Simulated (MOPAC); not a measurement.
## Run report: C₃H₅AlF₂ (charge +1), geometry relaxation (part 1 of 2)

C₃H₅AlF₂, charge +1, multiplicity 2, computed with MNDOD, unrestricted (MOPAC 23.2.5).

The geometry was optimised with MNDOD.

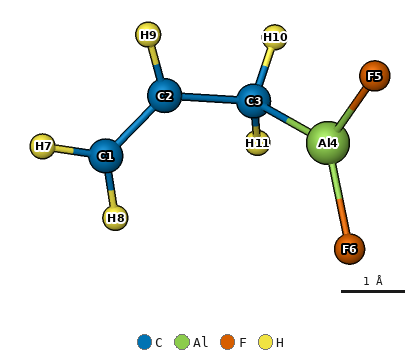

Fig. 1: The input geometry (ball-and-stick view, seen at a tilt; atoms are numbered from 1 in the order of the input). Sticks mark near contacts. Bond lengths as drawn: Al–C 1.96 Å, Al–F 1.73 Å, C–C 1.35 to 1.51 Å and C–H 1.09 to 1.12 Å.

Input file (c3h5alf2.mop):
```
MNDOD GNORM=0.05 CYCLES=300 CHARGE=1 DISP UHF AUX(PRECISION=9) THREADS=1
job C3H5AlF2

C -1.506551 1 -0.870981 1 -1.058799 1
C -0.371689 1 -1.055862 1 -0.359970 1
C 0.080496 1 -0.279921 1 0.855244 1
Al 1.160182 1 1.262845 1 0.294095 1
F 2.871825 1 1.135457 1 0.044333 1
F 0.447717 1 2.818999 1 0.013068 1
H -1.763908 1 -1.487967 1 -1.919808 1
H -2.256705 1 -0.114180 1 -0.829739 1
H 0.310970 1 -1.862417 1 -0.664656 1
H 0.682596 1 -0.950880 1 1.523934 1
H -0.796543 1 0.064417 1 1.464877 1
```

Run on 1 thread of Arm Neoverse N1, 98 GiB of memory available, shared host.

Launch command:
```bash
mopac c3h5alf2.mop
```

Output:
```
MOPAC v23.2.5
MNDOD CALCULATION RESULTS

 *  MNDOD      - The MNDOD Hamiltonian to be used
 *  UHF        - UNRESTRICTED HARTREE-FOCK CALCULATION
 *
 *
 *
 *                 CHARGE ON SYSTEM = +1
 *
 *
 *
 *  THREADS=1  - MULTI-THREADING NOT USED
 *  CYCLES=    - DO A MAXIMUM OF 300 STEPS
 *  GNORM      - EXIT WHEN GRADIENT NORM DROPS BELOW 0.050
 *  AUX        - OUTPUT AUXILIARY INFORMATION
 *  DISP       - PRINT DISPERSION AND HYDROGEN BOND ENERGIES
MNDOD GNORM=0.05 CYCLES=300 CHARGE=1 DISP UHF AUX(PRECISION=9) THREADS=1
 job C3H5AlF2

   ATOM   CHEMICAL          X               Y               Z
  NUMBER   SYMBOL      (ANGSTROMS)     (ANGSTROMS)     (ANGSTROMS)

     1       C         -1.50655100  *  -0.87098100  *  -1.05879900  *
     2       C         -0.37168900  *  -1.05586200  *  -0.35997000  *
     3       C          0.08049600  *  -0.27992100  *   0.85524400  *
     4      Al          1.16018200  *   1.26284500  *   0.29409500  *
     5       F          2.87182500  *   1.13545700  *   0.04433300  *
     6       F          0.44771700  *   2.81899900  *   0.01306800  *
     7       H         -1.76390800  *  -1.48796700  *  -1.91980800  *
     8       H         -2.25670500  *  -0.11418000  *  -0.82973900  *
     9       H          0.31097000  *  -1.86241700  *  -0.66465600  *
    10       H          0.68259600  *  -0.95088000  *   1.52393400  *
    11       H         -0.79654300  *   0.06441700  *   1.46487700  *

          CARTESIAN COORDINATES

    NO.       ATOM           X           Y           Z

     1         C         -1.5066     -0.8710     -1.0588
     2         C         -0.3717     -1.0559     -0.3600
     3         C          0.0805     -0.2799      0.8552
     4        Al          1.1602      1.2628      0.2941
     5         F          2.8718      1.1355      0.0443
     6         F          0.4477      2.8190      0.0131
     7         H         -1.7639     -1.4880     -1.9198
     8         H         -2.2567     -0.1142     -0.8297
     9         H          0.3110     -1.8624     -0.6647
    10         H          0.6826     -0.9509      1.5239
    11         H         -0.7965      0.0644      1.4649

           Empirical Formula: C3 H5 Al F2  =    11 atoms

      MOLECULAR POINT GROUP   :   C1

          UHF CALCULATION, NO. OF ALPHA ELECTRONS =   17
                           NO. OF BETA  ELECTRONS =   16

          Geometry optimization using EF

          DIAGONAL MATRIX USED AS START HESSIAN
```

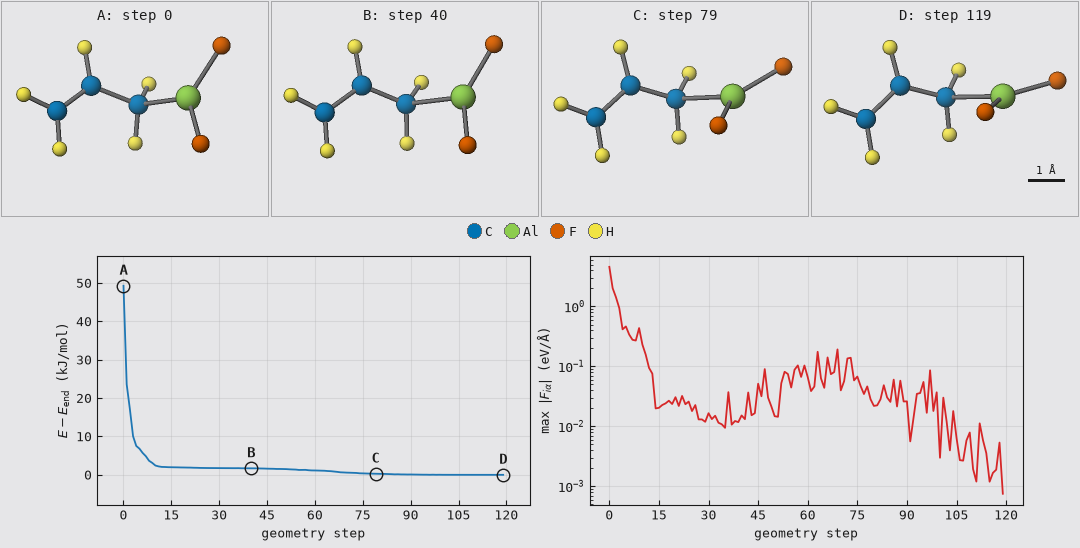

Fig. 2: Frames of the relaxation (ball-and-stick view, seen at a tilt) above the curves, on which the letters mark them (steps are counted from 0).

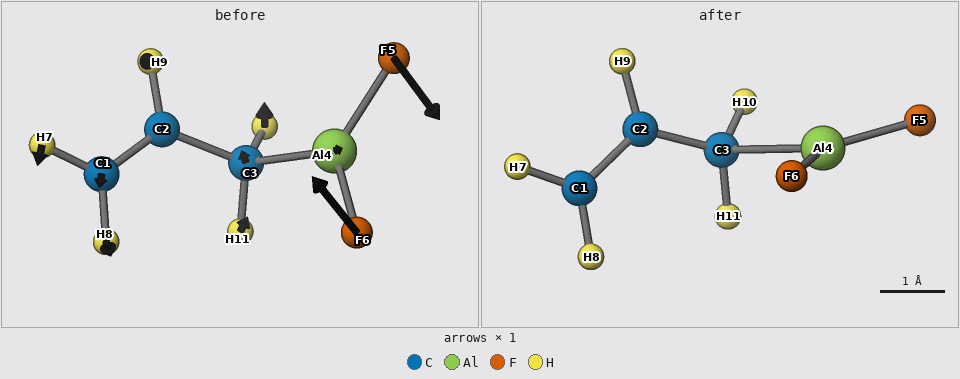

Fig. 3: Before (left) and after (right) the relaxation, at one scale (ball-and-stick view, seen at a tilt). The black arrows give the displacements, at true length. F5 moves most after the best rigid fit: 1.43 Å. By element the largest moves are F 1.43 Å, H 0.43 Å, C 0.23 Å, Al 0.15 Å. Among the contacts that change: C3–Al4 1.965 → 2.119 Å, C1–C2 1.346 → 1.426 Å, C2–C3 1.511 → 1.436 Å, Al4–F5 1.734 → 1.706 Å. Among the angles that change: F5–Al4–F6 116.6° → 131.8°, Al4–C3–H10 110.2° → 101.2°, C3–Al4–F6 121.7° → 113.2°. After 119 geometry steps the energy has fallen by 49.3 kJ/mol. Largest force component: 4.6 eV/Å at the start, 0.00075 eV/Å at the end. (Atoms are counted from 1 in the order of the input.)

```
 CYCLE:     1 TIME:   0.008 TIME LEFT:  2.00D  GRAD.:   200.284 HEAT:  32.46489
 CYCLE:     2 TIME:   0.016 TIME LEFT:  2.00D  GRAD.:   101.054 HEAT:  26.32087
 CYCLE:     3 TIME:   0.008 TIME LEFT:  2.00D  GRAD.:    83.236 HEAT:  24.77846
 CYCLE:     4 TIME:   0.008 TIME LEFT:  2.00D  GRAD.:    45.175 HEAT:  23.08747
 CYCLE:     5 TIME:   0.016 TIME LEFT:  2.00D  GRAD.:    23.757 HEAT:  22.48262
 CYCLE:     6 TIME:   0.008 TIME LEFT:  2.00D  GRAD.:    25.314 HEAT:  22.31211
 CYCLE:     7 TIME:   0.008 TIME LEFT:  2.00D  GRAD.:    16.333 HEAT:  22.04767
 CYCLE:     8 TIME:   0.000 TIME LEFT:  2.00D  GRAD.:    18.975 HEAT:  21.84475
 CYCLE:     9 TIME:   0.008 TIME LEFT:  2.00D  GRAD.:    12.618 HEAT:  21.56070
 CYCLE:    10 TIME:   0.008 TIME LEFT:  2.00D  GRAD.:    17.810 HEAT:  21.42848
[... 100 lines of further cycles ...]
 CYCLE:   111 TIME:   0.008 TIME LEFT:  2.00D  GRAD.:     0.104 HEAT:  20.68283
 CYCLE:   112 TIME:   0.000 TIME LEFT:  2.00D  GRAD.:     0.072 HEAT:  20.68276
 CYCLE:   113 TIME:   0.008 TIME LEFT:  2.00D  GRAD.:     0.446 HEAT:  20.68286
 CYCLE:   114 TIME:   0.008 TIME LEFT:  2.00D  GRAD.:     0.199 HEAT:  20.68265
 CYCLE:   115 TIME:   0.008 TIME LEFT:  2.00D  GRAD.:     0.221 HEAT:  20.68265
 CYCLE:   116 TIME:   0.000 TIME LEFT:  2.00D  GRAD.:     0.072 HEAT:  20.68261
 CYCLE:   117 TIME:   0.008 TIME LEFT:  2.00D  GRAD.:     0.097 HEAT:  20.68262
 CYCLE:   118 TIME:   0.008 TIME LEFT:  2.00D  GRAD.:     0.110 HEAT:  20.68273
 CYCLE:   119 TIME:   0.000 TIME LEFT:  2.00D  GRAD.:     0.270 HEAT:  20.68325
 CYCLE:   120 TIME:   0.008 TIME LEFT:  2.00D  GRAD.:     0.046 HEAT:  20.68274

     GRADIENT =  0.04573 IS LESS THAN CUTOFF =  0.05000

 -------------------------------------------------------------------------------
 MNDOD GNORM=0.05 CYCLES=300 CHARGE=1 DISP UHF AUX(PRECISION=9) THREADS=1
 job C3H5AlF2

     GEOMETRY OPTIMISED USING EIGENVECTOR FOLLOWING (EF).
     SCF FIELD WAS ACHIEVED

                              MNDOD CALCULATION

          FINAL HEAT OF FORMATION =         20.68275 KCAL/MOL =      86.53661 KJ/MOL

          TOTAL ENERGY            =     -33613.17058 KCAL/MOL = ELECTRONIC ENERGY + CORE-CORE REPULSION
          ENERGY OF ATOMS         =      33633.85332 KCAL/MOL
                              SUM =         20.68275 KCAL/MOL
          DISPERSION ENERGY       =          0.00000 KCAL/MOL
                              SUM =         20.68275 KCAL/MOL = FINAL HEAT OF FORMATION

          TOTAL ENERGY            =      -1457.57645 EV
          ELECTRONIC ENERGY       =      -3866.63487 EV
          CORE-CORE REPULSION     =       2409.05842 EV
          COSMO AREA              =        141.66 SQUARE ANGSTROMS
          COSMO VOLUME            =        134.69 CUBIC ANGSTROMS

          GRADIENT NORM           =          0.04573          =       0.01379 PER ATOM
          IONIZATION POTENTIAL    =         15.753286 EV
          ALPHA SOMO LUMO (EV)    =        -15.753 -6.378
          BETA  SOMO LUMO (EV)    =        -17.147 -8.065
          NO. OF ALPHA ELECTRONS  =         17
          NO. OF BETA  ELECTRONS  =         16
          MOLECULAR WEIGHT        =        106.0508         POINT GROUP:  C1

          MOLECULAR DIMENSIONS (Angstroms)

            Atom       Atom       Distance
            H     7    F     5     6.38618
            H    10    F     6     3.97686
            H     9    H    11     2.74569

          SCF CALCULATIONS        =        134

          WALL-CLOCK TIME         =      0.773 SECONDS
          COMPUTATION TIME        =      0.776 SECONDS

   ATOM   CHEMICAL          X               Y               Z
  NUMBER   SYMBOL      (ANGSTROMS)     (ANGSTROMS)     (ANGSTROMS)

     1       C         -1.86341762  *  -0.69071870  *  -0.69342398  *
     2       C         -0.46699646  *  -0.94619395  *  -0.55695814  *
     3       C          0.36658069  *  -0.55384659  *   0.54513099  *
     4      Al          1.32255331  *   1.31303864  *   0.24437689  *
     5       F          2.84163854  *   1.47553570  *   1.00320091  *
     6       F          0.40353930  *   2.39508800  *  -0.71677781  *
     7       H         -2.42411214  *  -1.09423413  *  -1.53677640  *
     8       H         -2.43606780  *  -0.10181868  *   0.02248976  *
     9       H          0.00679379  *  -1.51432651  *  -1.37526453  *
    10       H          1.25018182  *  -1.22768949  *   0.70178851  *
    11       H         -0.16427809  *  -0.36394245  *   1.51453874  *

                             CARTESIAN COORDINATES

   1    C       -1.863417621    -0.690718699    -0.693423982
   2    C       -0.466996460    -0.946193949    -0.556958141
   3    C        0.366580694    -0.553846585     0.545130989
   4   Al        1.322553307     1.313038639     0.244376892
   5    F        2.841638540     1.475535701     1.003200907
   6    F        0.403539301     2.395088000    -0.716777806
   7    H       -2.424112139    -1.094234133    -1.536776396
   8    H       -2.436067796    -0.101818675     0.022489760
   9    H        0.006793792    -1.514326515    -1.375264532
  10    H        1.250181819    -1.227689491     0.701788510
  11    H       -0.164278085    -0.363942454     1.514538737

           Empirical Formula: C3 H5 Al F2  =    11 atoms

      MOLECULAR POINT GROUP   :   C1

          ALPHA EIGENVALUES
 -49.06989 -47.96468 -44.30218 -35.35770 -27.41905 -22.22951 -21.46385 -21.15429
 -20.84426 -20.51607 -20.41739 -20.15418 -19.60982 -19.33860 -18.86887 -18.19039
 -15.75329  -6.37831  -4.80682  -4.30864  -2.45312  -2.42554  -1.92991  -1.35866
  -1.25231  -1.15694  -0.94370  -0.76355  -0.38962   8.20658   8.92712   9.16827
  11.25035  11.64785

           BETA EIGENVALUES
 -49.04002 -47.93136 -43.75484 -34.53649 -27.07808 -22.09200 -21.43349 -20.98962
 -20.73407 -20.43531 -20.37427 -20.14403 -19.58595 -19.20867 -18.76500 -17.14740
  -8.06488  -4.85262  -4.75991  -3.86148  -2.40346  -2.34191  -1.75174  -1.13267
  -1.05022  -0.99540  -0.83603  -0.44009  -0.18153   8.25985   8.96603   9.18302
  11.28958  11.67761

              NET ATOMIC CHARGES AND DIPOLE CONTRIBUTIONS
```
